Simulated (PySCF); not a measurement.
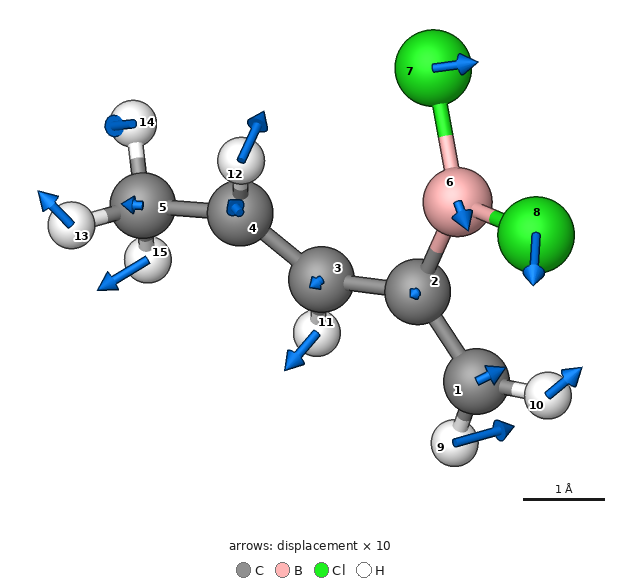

A relaxation of C$_{5}$H$_{7}$BCl$_{2}$. The starting structure is drawn; blue arrows show the displacements, 10 times their true length. The two geometries are superimposed by the best rigid fit.

The picture is a ball-and-stick view, seen at a tilt.

The start comes from GFN2-xTB.

Computed with PBE0-D3(BJ)/def2-SVP geometry optimisation, gas phase (PySCF 2.14.0, density-fitted response routines). 

Question: What did the optimiser do to the structure, and how much energy did it gain?

Answer: Over 6 geometry steps the energy falls by 8.04 kJ/mol. The largest moves after the best rigid fit, 0.091 Å, are those of Cl8 and H9. By element the largest moves are H 0.091 Å, Cl 0.090 Å, B 0.042 Å, C 0.042 Å. Near-neighbour distances that change, for instance: B6–Cl7 1.721 → 1.756 Å, C1–H9 1.078 → 1.096 Å, C1–H10 1.076 → 1.092 Å, C5–H13 1.090 → 1.103 Å. Among the angles between lasting bonds that change: C1–C2–B6 119.1° → 116.3°. The run took 79 s on 1 thread of Arm Neoverse V1, with other jobs on the host.
